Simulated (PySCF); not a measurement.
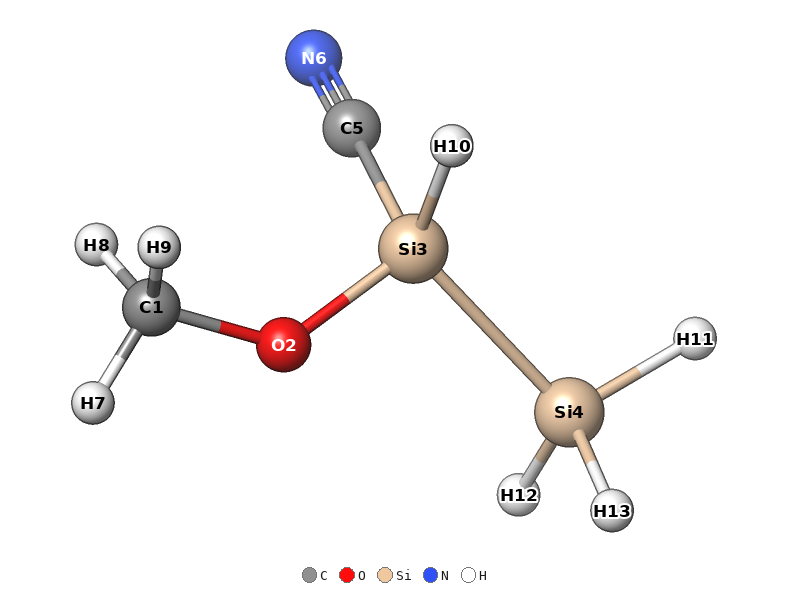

The geometry was computed by an optimisation with GFN2-xTB. No frequency run is at hand to confirm it as a minimum. Properties computed with B3LYP/pcJ-1 indirect spin-spin coupling, non-relativistic, gas phase (PySCF 2.14.0). Isotopes: 13C, 1H, 15N, 17O, 29Si.

Give the spin–spin coupling constants of these pairs, with the number of bonds between them: Si3/C5, Si3/Si4, Si4/H11, Si4/H13, C5/N6, Si3/H13, C1/Si4, Si3/H9, N6/H10.

```tsv
pair	bonds apart	J (Hz)
Si3, C5	1	−51.5
Si3, Si4	1	132.4
Si4, H11	1	−191.5
Si4, H13	1	−214.7
C5, N6	1	−15.3
Si3, H13	2	−10.8
C1, Si4	3	−3.8
Si3, H9	3	−1.4
N6, H10	3	−1.3
```

The geometry is semi-empirical. Around Si such bond lengths and angles can be off by a tenth of an ångström or more and by several degrees, and values that hang on the shape move with them.

Run time: the B3LYP/pcJ-1 indirect spin-spin coupling run behind this (13 atoms in its input) took 2.3 min of wall time on one thread of AMD EPYC, with a peak memory of 0.96 GiB. The host was shared with other jobs, which can slow a run.
